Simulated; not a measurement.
**Run report: CH6AlF, molecular dynamics (part 1 of 4)**

The run: molecular dynamics of CH6AlF. Method and program: RKS PBE-D4/def2-SVP.

It belongs to a series of runs on one base structure; here: dynamics from the highest image of the converged band. Figures and captions count atoms from 1; the log counts them from 0 in places.

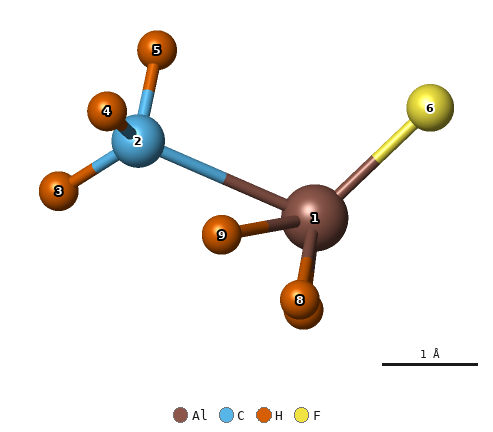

The structure as given in the input (ball-and-stick view, seen at a tilt; atoms are numbered from 1 in the order of the input). Sticks mark near contacts.

## The input
```yaml
crystal:
  periodic: [false, false, false]
  atoms:
    - { symbol: Al, position_ang: [-0.10724, -0.303065, 0.114469] }
    - { symbol: C, position_ang: [-0.031761, -0.080188, 2.218332] }
    - { symbol: H, position_ang: [-1.047503, 0.084093, 2.628833] }
    - { symbol: H, position_ang: [0.565664, -0.648762, 2.961418] }
    - { symbol: H, position_ang: [0.488736, 0.902051, 2.131124] }
    - { symbol: F, position_ang: [1.354759, 0.165278, -0.57943] }
    - { symbol: H, position_ang: [-1.503042, 0.096614, -0.506608] }
    - { symbol: H, position_ang: [-0.038759, -2.006773, 0.543428] }
    - { symbol: H, position_ang: [0.003443, -1.35295, 1.409135] }
basis:
  gaussian: { orbitals: def2-SVP }
hamiltonian:
  xc: pbe
  dispersion: d4
md:
  timestep: 0.5
  n_steps: 200
  ensemble: nve
  temperature: 100.0
  initial_velocities: maxwell_boltzmann
  seed: 7116
```

Launch command:
```bash
dft run input.yaml --threads 1 --pin off --max-ram 2048MiB --backend cpu --events-out ev --progress --plain --runs-dir out
```

## The program's output
```
Engine: dft, x86_64-unknown-linux-gnu
Functional definition: PBE
  parameter kappa = 0.804
  parameter beta = 0.06672455060314922
  exchange = pbe_x(kappa = kappa, mu = beta*pi^2/3)
  correlation = pbe_c(beta = beta)
847 factors; their error is unknown
mean field evaluation 1: about -10427.2261 eV, gradient 6.1e1 eV
mean field evaluation 2: about -10407.7489 eV, gradient 1.1e2 eV
mean field evaluation 4: about -10435.3762 eV, gradient 8.9e0 eV
mean field evaluation 8: about -10435.5521 eV, gradient 2.5e-1 eV
mean field evaluation 16: about -10435.5128 eV, gradient 7.4e-5 eV
mean field -10435.51280350 eV, -383.4980220842 hartree, gradient 1.9e-5 eV, S^2 0.000000; 0 other end points of the search recorded, 0 dependent functions left out
the calculation of the forces begins
reference -10435.51284318 eV, -383.4980235424 hartree; 17, 17 occupied and 59, 59 virtual orbitals, 847 factors
md step     0: t =     0.00 fs  T =   100.0 K  F+E_penalty+E_count = -10435.63247178 eV  E_kin = 0.090482 eV  conserved = -10435.54198978 eV  (26 SCF iters)
these checks for a lower state are left out or cut short: starts, cluster_reference, orbital_swaps, neighbouring_geometries, increment
847 factors; their error is unknown
mean field -10435.51187034 eV, -383.4979877909 hartree, gradient 1.0e-5 eV, S^2 0.000000; 0 other end points of the search recorded, 0 dependent functions left out
the calculation of the forces begins
reference -10435.51191002 eV, -383.4979892493 hartree; 17, 17 occupied and 59, 59 virtual orbitals, 847 factors
md step     1: t =     0.50 fs  T =    99.0 K  F+E_penalty+E_count = -10435.63151366 eV  E_kin = 0.089535 eV  conserved = -10435.54197901 eV  (29 SCF iters)
[... from here on the SCF iterations and repeated set-up lines of each step are left out, up to the last step ...]
md step     2: t =     1.00 fs  T =    96.0 K  F+E_penalty+E_count = -10435.62882223 eV  E_kin = 0.086872 eV  conserved = -10435.54195048 eV  (29 SCF iters)
md step     3: t =     1.50 fs  T =    91.7 K  F+E_penalty+E_count = -10435.62484429 eV  E_kin = 0.082933 eV  conserved = -10435.54191173 eV  (29 SCF iters)
md step     4: t =     2.00 fs  T =    86.6 K  F+E_penalty+E_count = -10435.62018837 eV  E_kin = 0.078316 eV  conserved = -10435.54187203 eV  (28 SCF iters)
md step     5: t =     2.50 fs  T =    81.4 K  F+E_penalty+E_count = -10435.61547901 eV  E_kin = 0.073639 eV  conserved = -10435.54183987 eV  (27 SCF iters)
md step     6: t =     3.00 fs  T =    76.7 K  F+E_penalty+E_count = -10435.61122365 eV  E_kin = 0.069403 eV  conserved = -10435.54182056 eV  (29 SCF iters)
md step     7: t =     3.50 fs  T =    72.8 K  F+E_penalty+E_count = -10435.60772967 eV  E_kin = 0.065915 eV  conserved = -10435.54181475 eV  (29 SCF iters)
md step     8: t =     4.00 fs  T =    69.9 K  F+E_penalty+E_count = -10435.60509305 eV  E_kin = 0.063274 eV  conserved = -10435.54181873 eV  (29 SCF iters)
md step     9: t =     4.50 fs  T =    67.9 K  F+E_penalty+E_count = -10435.60325654 eV  E_kin = 0.061431 eV  conserved = -10435.54182562 eV  (29 SCF iters)
md step    10: t =     5.00 fs  T =    66.6 K  F+E_penalty+E_count = -10435.60211699 eV  E_kin = 0.060289 eV  conserved = -10435.54182767 eV  (28 SCF iters)
md step    11: t =     5.50 fs  T =    66.1 K  F+E_penalty+E_count = -10435.60164723 eV  E_kin = 0.059829 eV  conserved = -10435.54181872 eV  (29 SCF iters)
md step    12: t =     6.00 fs  T =    66.5 K  F+E_penalty+E_count = -10435.60199477 eV  E_kin = 0.060199 eV  conserved = -10435.54179586 eV  (28 SCF iters)
md step    13: t =     6.50 fs  T =    68.3 K  F+E_penalty+E_count = -10435.60352720 eV  E_kin = 0.061766 eV  conserved = -10435.54176081 eV  (28 SCF iters)
md step    14: t =     7.00 fs  T =    71.9 K  F+E_penalty+E_count = -10435.60680616 eV  E_kin = 0.065087 eV  conserved = -10435.54171957 eV  (28 SCF iters)
md step    15: t =     7.50 fs  T =    78.3 K  F+E_penalty+E_count = -10435.61249356 eV  E_kin = 0.070812 eV  conserved = -10435.54168141 eV  (27 SCF iters)
md step    16: t =     8.00 fs  T =    87.9 K  F+E_penalty+E_count = -10435.62121164 eV  E_kin = 0.079556 eV  conserved = -10435.54165553 eV  (27 SCF iters)
md step    17: t =     8.50 fs  T =   101.4 K  F+E_penalty+E_count = -10435.63339865 eV  E_kin = 0.091749 eV  conserved = -10435.54164957 eV  (27 SCF iters)
md step    18: t =     9.00 fs  T =   118.8 K  F+E_penalty+E_count = -10435.64919767 eV  E_kin = 0.107531 eV  conserved = -10435.54166708 eV  (26 SCF iters)
md step    19: t =     9.50 fs  T =   140.0 K  F+E_penalty+E_count = -10435.66840900 eV  E_kin = 0.126701 eV  conserved = -10435.54170786 eV  (27 SCF iters)
md step    20: t =    10.00 fs  T =   164.4 K  F+E_penalty+E_count = -10435.69050574 eV  E_kin = 0.148737 eV  conserved = -10435.54176883 eV  (27 SCF iters)
md step    21: t =    10.50 fs  T =   191.0 K  F+E_penalty+E_count = -10435.71469365 eV  E_kin = 0.172847 eV  conserved = -10435.54184701 eV  (27 SCF iters)
md step    22: t =    11.00 fs  T =   218.9 K  F+E_penalty+E_count = -10435.73999019 eV  E_kin = 0.198054 eV  conserved = -10435.54193602 eV  (27 SCF iters)
md step    23: t =    11.50 fs  T =   246.8 K  F+E_penalty+E_count = -10435.76535635 eV  E_kin = 0.223336 eV  conserved = -10435.54201988 eV  (26 SCF iters)
md step    24: t =    12.00 fs  T =   274.0 K  F+E_penalty+E_count = -10435.78995850 eV  E_kin = 0.247890 eV  conserved = -10435.54206895 eV  (26 SCF iters)
md step    25: t =    12.50 fs  T =   300.1 K  F+E_penalty+E_count = -10435.81360909 eV  E_kin = 0.271564 eV  conserved = -10435.54204516 eV  (25 SCF iters)
md step    26: t =    13.00 fs  T =   326.4 K  F+E_penalty+E_count = -10435.83728690 eV  E_kin = 0.295363 eV  conserved = -10435.54192415 eV  (25 SCF iters)
md step    27: t =    13.50 fs  T =   355.5 K  F+E_penalty+E_count = -10435.86337937 eV  E_kin = 0.321642 eV  conserved = -10435.54173703 eV  (27 SCF iters, 3 dispersion substeps)
md step    28: t =    14.00 fs  T =   390.7 K  F+E_penalty+E_count = -10435.89508679 eV  E_kin = 0.353498 eV  conserved = -10435.54158870 eV  (27 SCF iters, 3 dispersion substeps)
md step    29: t =    14.50 fs  T =   434.5 K  F+E_penalty+E_count = -10435.93478430 eV  E_kin = 0.393176 eV  conserved = -10435.54160814 eV  (27 SCF iters, 3 dispersion substeps)
md step    30: t =    15.00 fs  T =   486.6 K  F+E_penalty+E_count = -10435.98213751 eV  E_kin = 0.440297 eV  conserved = -10435.54184080 eV  (27 SCF iters, 3 dispersion substeps)
md step    31: t =    15.50 fs  T =   543.0 K  F+E_penalty+E_count = -10436.03350923 eV  E_kin = 0.491320 eV  conserved = -10435.54218971 eV  (27 SCF iters, 3 dispersion substeps)
md step    32: t =    16.00 fs  T =   597.9 K  F+E_penalty+E_count = -10436.08344837 eV  E_kin = 0.540966 eV  conserved = -10435.54248218 eV  (27 SCF iters, 3 dispersion substeps)
md step    33: t =    16.50 fs  T =   646.2 K  F+E_penalty+E_count = -10436.12730505 eV  E_kin = 0.584714 eV  conserved = -10435.54259146 eV  (27 SCF iters, 3 dispersion substeps)
md step    34: t =    17.00 fs  T =   686.0 K  F+E_penalty+E_count = -10436.16321263 eV  E_kin = 0.620713 eV  conserved = -10435.54249958 eV  (27 SCF iters, 3 dispersion substeps)
md step    35: t =    17.50 fs  T =   718.6 K  F+E_penalty+E_count = -10436.19245939 eV  E_kin = 0.650183 eV  conserved = -10435.54227591 eV  (27 SCF iters, 3 dispersion substeps)
md step    36: t =    18.00 fs  T =   747.6 K  F+E_penalty+E_count = -10436.21844683 eV  E_kin = 0.676421 eV  conserved = -10435.54202545 eV  (27 SCF iters, 3 dispersion substeps)
md step    37: t =    18.50 fs  T =   777.1 K  F+E_penalty+E_count = -10436.24498502 eV  E_kin = 0.703143 eV  conserved = -10435.54184176 eV  (27 SCF iters, 3 dispersion substeps)
md step    38: t =    19.00 fs  T =   810.1 K  F+E_penalty+E_count = -10436.27479575 eV  E_kin = 0.733010 eV  conserved = -10435.54178582 eV  (25 SCF iters, 3 dispersion substeps)
md step    39: t =    19.50 fs  T =   847.5 K  F+E_penalty+E_count = -10436.30868355 eV  E_kin = 0.766793 eV  conserved = -10435.54189047 eV  (26 SCF iters, 3 dispersion substeps)
md step    40: t =    20.00 fs  T =   887.4 K  F+E_penalty+E_count = -10436.34513090 eV  E_kin = 0.802977 eV  conserved = -10435.54215431 eV  (27 SCF iters, 3 dispersion substeps)
md step    41: t =    20.50 fs  T =   925.9 K  F+E_penalty+E_count = -10436.38029151 eV  E_kin = 0.837785 eV  conserved = -10435.54250602 eV  (27 SCF iters, 3 dispersion substeps)
md step    42: t =    21.00 fs  T =   957.4 K  F+E_penalty+E_count = -10436.40907814 eV  E_kin = 0.866299 eV  conserved = -10435.54277902 eV  (27 SCF iters, 3 dispersion substeps)
md step    43: t =    21.50 fs  T =   978.1 K  F+E_penalty+E_count = -10436.42778031 eV  E_kin = 0.885013 eV  conserved = -10435.54276705 eV  (27 SCF iters, 3 dispersion substeps)
md step    44: t =    22.00 fs  T =   988.9 K  F+E_penalty+E_count = -10436.43713355 eV  E_kin = 0.894745 eV  conserved = -10435.54238806 eV  (27 SCF iters, 3 dispersion substeps)
md step    45: t =    22.50 fs  T =   996.2 K  F+E_penalty+E_count = -10436.44326188 eV  E_kin = 0.901402 eV  conserved = -10435.54185942 eV  (27 SCF iters, 3 dispersion substeps)
md step    46: t =    23.00 fs  T =  1008.6 K  F+E_penalty+E_count = -10436.45420664 eV  E_kin = 0.912597 eV  conserved = -10435.54160980 eV  (27 SCF iters, 3 dispersion substeps)
md step    47: t =    23.50 fs  T =  1029.8 K  F+E_penalty+E_count = -10436.47363840 eV  E_kin = 0.931772 eV  conserved = -10435.54186616 eV  (26 SCF iters, 3 dispersion substeps)
md step    48: t =    24.00 fs  T =  1055.7 K  F+E_penalty+E_count = -10436.49764123 eV  E_kin = 0.955248 eV  conserved = -10435.54239281 eV  (26 SCF iters, 3 dispersion substeps)
md step    49: t =    24.50 fs  T =  1078.0 K  F+E_penalty+E_count = -10436.51812086 eV  E_kin = 0.975358 eV  conserved = -10435.54276265 eV  (27 SCF iters, 3 dispersion substeps)
md step    50: t =    25.00 fs  T =  1090.1 K  F+E_penalty+E_count = -10436.52912536 eV  E_kin = 0.986361 eV  conserved = -10435.54276477 eV  (27 SCF iters, 3 dispersion substeps)
md step    51: t =    25.50 fs  T =  1091.6 K  F+E_penalty+E_count = -10436.53022669 eV  E_kin = 0.987742 eV  conserved = -10435.54248464 eV  (27 SCF iters, 3 dispersion substeps)
md step    52: t =    26.00 fs  T =  1086.8 K  F+E_penalty+E_count = -10436.52545278 eV  E_kin = 0.983322 eV  conserved = -10435.54213067 eV  (27 SCF iters, 3 dispersion substeps)
md step    53: t =    26.50 fs  T =  1081.1 K  F+E_penalty+E_count = -10436.52008010 eV  E_kin = 0.978210 eV  conserved = -10435.54186970 eV  (27 SCF iters, 3 dispersion substeps)
md step    54: t =    27.00 fs  T =  1078.9 K  F+E_penalty+E_count = -10436.51796183 eV  E_kin = 0.976185 eV  conserved = -10435.54177698 eV  (27 SCF iters, 3 dispersion substeps)
md step    55: t =    27.50 fs  T =  1081.5 K  F+E_penalty+E_count = -10436.52043142 eV  E_kin = 0.978561 eV  conserved = -10435.54187050 eV  (27 SCF iters, 3 dispersion substeps)
md step    56: t =    28.00 fs  T =  1087.5 K  F+E_penalty+E_count = -10436.52609262 eV  E_kin = 0.983957 eV  conserved = -10435.54213554 eV  (27 SCF iters, 3 dispersion substeps)
md step    57: t =    28.50 fs  T =  1092.4 K  F+E_penalty+E_count = -10436.53094989 eV  E_kin = 0.988459 eV  conserved = -10435.54249127 eV  (26 SCF iters, 3 dispersion substeps)
md step    58: t =    29.00 fs  T =  1090.7 K  F+E_penalty+E_count = -10436.52961891 eV  E_kin = 0.986863 eV  conserved = -10435.54275559 eV  (27 SCF iters, 3 dispersion substeps)
md step    59: t =    29.50 fs  T =  1078.2 K  F+E_penalty+E_count = -10436.51826486 eV  E_kin = 0.975562 eV  conserved = -10435.54270326 eV  (26 SCF iters, 3 dispersion substeps)
md step    60: t =    30.00 fs  T =  1056.3 K  F+E_penalty+E_count = -10436.49804426 eV  E_kin = 0.955794 eV  conserved = -10435.54225019 eV  (26 SCF iters, 3 dispersion substeps)
md step    61: t =    30.50 fs  T =  1032.7 K  F+E_penalty+E_count = -10436.47608982 eV  E_kin = 0.934439 eV  conserved = -10435.54165084 eV  (27 SCF iters, 3 dispersion substeps)
md step    62: t =    31.00 fs  T =  1016.8 K  F+E_penalty+E_count = -10436.46145708 eV  E_kin = 0.920063 eV  conserved = -10435.54139403 eV  (27 SCF iters, 3 dispersion substeps)
md step    63: t =    31.50 fs  T =  1012.6 K  F+E_penalty+E_count = -10436.45795012 eV  E_kin = 0.916231 eV  conserved = -10435.54171954 eV  (27 SCF iters, 3 dispersion substeps)
md step    64: t =    32.00 fs  T =  1015.0 K  F+E_penalty+E_count = -10436.46071259 eV  E_kin = 0.918383 eV  conserved = -10435.54232994 eV  (27 SCF iters, 3 dispersion substeps)
md step    65: t =    32.50 fs  T =  1014.3 K  F+E_penalty+E_count = -10436.46049826 eV  E_kin = 0.917768 eV  conserved = -10435.54273020 eV  (27 SCF iters, 3 dispersion substeps)
md step    66: t =    33.00 fs  T =  1003.8 K  F+E_penalty+E_count = -10436.45097873 eV  E_kin = 0.908282 eV  conserved = -10435.54269632 eV  (27 SCF iters, 3 dispersion substeps)
md step    67: t =    33.50 fs  T =   983.6 K  F+E_penalty+E_count = -10436.43235494 eV  E_kin = 0.890012 eV  conserved = -10435.54234276 eV  (26 SCF iters, 3 dispersion substeps)
md step    68: t =    34.00 fs  T =   959.3 K  F+E_penalty+E_count = -10436.40988535 eV  E_kin = 0.867973 eV  conserved = -10435.54191185 eV  (27 SCF iters, 3 dispersion substeps)
md step    69: t =    34.50 fs  T =   937.8 K  F+E_penalty+E_count = -10436.39016153 eV  E_kin = 0.848564 eV  conserved = -10435.54159780 eV  (27 SCF iters, 3 dispersion substeps)
md step    70: t =    35.00 fs  T =   924.5 K  F+E_penalty+E_count = -10436.37800319 eV  E_kin = 0.836506 eV  conserved = -10435.54149673 eV  (27 SCF iters, 3 dispersion substeps)
md step    71: t =    35.50 fs  T =   921.0 K  F+E_penalty+E_count = -10436.37498386 eV  E_kin = 0.833349 eV  conserved = -10435.54163489 eV  (27 SCF iters, 3 dispersion substeps)
md step    72: t =    36.00 fs  T =   925.1 K  F+E_penalty+E_count = -10436.37904414 eV  E_kin = 0.837063 eV  conserved = -10435.54198113 eV  (27 SCF iters, 3 dispersion substeps)
md step    73: t =    36.50 fs  T =   931.1 K  F+E_penalty+E_count = -10436.38491301 eV  E_kin = 0.842500 eV  conserved = -10435.54241304 eV  (27 SCF iters, 3 dispersion substeps)
md step    74: t =    37.00 fs  T =   932.0 K  F+E_penalty+E_count = -10436.38603538 eV  E_kin = 0.843330 eV  conserved = -10435.54270509 eV  (26 SCF iters, 3 dispersion substeps)
md step    75: t =    37.50 fs  T =   923.4 K  F+E_penalty+E_count = -10436.37817129 eV  E_kin = 0.835550 eV  conserved = -10435.54262085 eV  (27 SCF iters, 3 dispersion substeps)
md step    76: t =    38.00 fs  T =   907.1 K  F+E_penalty+E_count = -10436.36291697 eV  E_kin = 0.820787 eV  conserved = -10435.54213004 eV  (27 SCF iters, 3 dispersion substeps)
md step    77: t =    38.50 fs  T =   891.1 K  F+E_penalty+E_count = -10436.34785541 eV  E_kin = 0.806283 eV  conserved = -10435.54157279 eV  (26 SCF iters, 3 dispersion substeps)
md step    78: t =    39.00 fs  T =   884.0 K  F+E_penalty+E_count = -10436.34131930 eV  E_kin = 0.799878 eV  conserved = -10435.54144167 eV  (27 SCF iters, 3 dispersion substeps)
md step    79: t =    39.50 fs  T =   887.9 K  F+E_penalty+E_count = -10436.34525597 eV  E_kin = 0.803399 eV  conserved = -10435.54185738 eV  (26 SCF iters, 3 dispersion substeps)
md step    80: t =    40.00 fs  T =   896.4 K  F+E_penalty+E_count = -10436.35350922 eV  E_kin = 0.811081 eV  conserved = -10435.54242799 eV  (26 SCF iters, 3 dispersion substeps)
md step    81: t =    40.50 fs  T =   900.4 K  F+E_penalty+E_count = -10436.35742627 eV  E_kin = 0.814723 eV  conserved = -10435.54270299 eV  (28 SCF iters, 3 dispersion substeps)
md step    82: t =    41.00 fs  T =   895.2 K  F+E_penalty+E_count = -10436.35256635 eV  E_kin = 0.809999 eV  conserved = -10435.54256712 eV  (27 SCF iters, 3 dispersion substeps)
md step    83: t =    41.50 fs  T =   882.5 K  F+E_penalty+E_count = -10436.34072076 eV  E_kin = 0.798524 eV  conserved = -10435.54219707 eV  (28 SCF iters, 3 dispersion substeps)
md step    84: t =    42.00 fs  T =   868.3 K  F+E_penalty+E_count = -10436.32744124 eV  E_kin = 0.785610 eV  conserved = -10435.54183117 eV  (27 SCF iters, 3 dispersion substeps)
md step    85: t =    42.50 fs  T =   858.4 K  F+E_penalty+E_count = -10436.31833611 eV  E_kin = 0.776709 eV  conserved = -10435.54162747 eV  (29 SCF iters, 3 dispersion substeps)
md step    86: t =    43.00 fs  T =   856.4 K  F+E_penalty+E_count = -10436.31653171 eV  E_kin = 0.774886 eV  conserved = -10435.54164610 eV  (29 SCF iters, 3 dispersion substeps)
md step    87: t =    43.50 fs  T =   861.9 K  F+E_penalty+E_count = -10436.32173483 eV  E_kin = 0.779853 eV  conserved = -10435.54188175 eV  (28 SCF iters, 3 dispersion substeps)
md step    88: t =    44.00 fs  T =   870.9 K  F+E_penalty+E_count = -10436.33030424 eV  E_kin = 0.788037 eV  conserved = -10435.54226705 eV  (29 SCF iters, 3 dispersion substeps)
md step    89: t =    44.50 fs  T =   877.1 K  F+E_penalty+E_count = -10436.33629126 eV  E_kin = 0.793647 eV  conserved = -10435.54264446 eV  (27 SCF iters, 3 dispersion substeps)
md step    90: t =    45.00 fs  T =   874.4 K  F+E_penalty+E_count = -10436.33397953 eV  E_kin = 0.791199 eV  conserved = -10435.54278066 eV  (28 SCF iters, 3 dispersion substeps)
md step    91: t =    45.50 fs  T =   861.0 K  F+E_penalty+E_count = -10436.32153469 eV  E_kin = 0.779038 eV  conserved = -10435.54249652 eV  (28 SCF iters, 3 dispersion substeps)
md step    92: t =    46.00 fs  T =   841.8 K  F+E_penalty+E_count = -10436.30353127 eV  E_kin = 0.761639 eV  conserved = -10435.54189226 eV  (28 SCF iters, 3 dispersion substeps)
md step    93: t =    46.50 fs  T =   826.4 K  F+E_penalty+E_count = -10436.28914116 eV  E_kin = 0.747726 eV  conserved = -10435.54141501 eV  (28 SCF iters, 3 dispersion substeps)
md step    94: t =    47.00 fs  T =   822.2 K  F+E_penalty+E_count = -10436.28543940 eV  E_kin = 0.743946 eV  conserved = -10435.54149300 eV  (28 SCF iters, 3 dispersion substeps)
md step    95: t =    47.50 fs  T =   828.0 K  F+E_penalty+E_count = -10436.29126589 eV  E_kin = 0.749213 eV  conserved = -10435.54205336 eV  (28 SCF iters, 3 dispersion substeps)
md step    96: t =    48.00 fs  T =   835.1 K  F+E_penalty+E_count = -10436.29826447 eV  E_kin = 0.755658 eV  conserved = -10435.54260670 eV  (27 SCF iters, 3 dispersion substeps)
md step    97: t =    48.50 fs  T =   834.6 K  F+E_penalty+E_count = -10436.29795206 eV  E_kin = 0.755181 eV  conserved = -10435.54277126 eV  (27 SCF iters, 3 dispersion substeps)
md step    98: t =    49.00 fs  T =   823.4 K  F+E_penalty+E_count = -10436.28753625 eV  E_kin = 0.745002 eV  conserved = -10435.54253415 eV  (27 SCF iters, 3 dispersion substeps)
md step    99: t =    49.50 fs  T =   804.9 K  F+E_penalty+E_count = -10436.27042041 eV  E_kin = 0.728309 eV  conserved = -10435.54211163 eV  (28 SCF iters, 3 dispersion substeps)
md step   100: t =    50.00 fs  T =   786.1 K  F+E_penalty+E_count = -10436.25305108 eV  E_kin = 0.711320 eV  conserved = -10435.54173136 eV  (28 SCF iters, 3 dispersion substeps)
md step   101: t =    50.50 fs  T =   773.4 K  F+E_penalty+E_count = -10436.24132854 eV  E_kin = 0.699794 eV  conserved = -10435.54153448 eV  (28 SCF iters, 3 dispersion substeps)
md step   102: t =    51.00 fs  T =   770.0 K  F+E_penalty+E_count = -10436.23832712 eV  E_kin = 0.696751 eV  conserved = -10435.54157611 eV  (28 SCF iters, 3 dispersion substeps)
```

Timing: the PBE-D4/def2-SVP dynamics run behind this (9 atoms in its input) took 3 min of wall time on one thread of Intel Xeon 6975P-C (Granite Rapids), with a peak memory of 0.16 GiB. The host was shared with other jobs. The program was a development build.
